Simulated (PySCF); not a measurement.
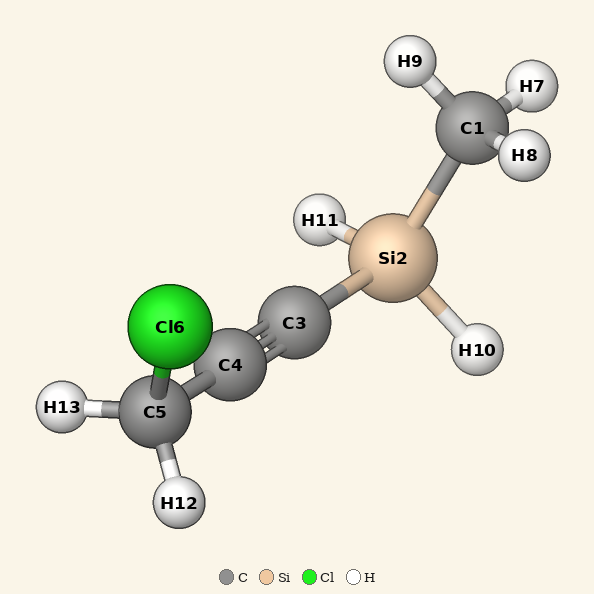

The geometry was computed by an optimisation with GFN2-xTB. No frequency run is at hand to confirm it as a minimum. Method: B3LYP/pcJ-1 indirect spin-spin coupling, non-relativistic, gas phase (PySCF 2.14.0). Isotopes: 13C, 1H, 29Si.

Give the spin–spin coupling constants of these pairs, with the number of bonds between them: C1/Si2, Si2/C3, Si2/C4, Si2/H7, Si2/H8, Si2/H9, Si2/C5.

```json
{"pair": "C1, Si2", "bonds apart": "1", "J (Hz)": "−54.7"}
{"pair": "Si2, C3", "bonds apart": "1", "J (Hz)": "−89.4"}
{"pair": "Si2, C4", "bonds apart": "2", "J (Hz)": "−18.1"}
{"pair": "Si2, H7", "bonds apart": "2", "J (Hz)": "3.4"}
{"pair": "Si2, H8", "bonds apart": "2", "J (Hz)": "6.8"}
{"pair": "Si2, H9", "bonds apart": "2", "J (Hz)": "6.8"}
{"pair": "Si2, C5", "bonds apart": "3", "J (Hz)": "−1.7"}
```

The geometry is semi-empirical. Around Si such bond lengths and angles can be off by a tenth of an ångström or more and by several degrees, and values that hang on the shape move with them.

Run time: the B3LYP/pcJ-1 indirect spin-spin coupling run behind this (13 atoms in its input) took 1.8 min (wall time) on one thread of Intel Xeon at 2.5 GHz, with a peak memory of 0.94 GiB. The host was shared, so the time is rough.
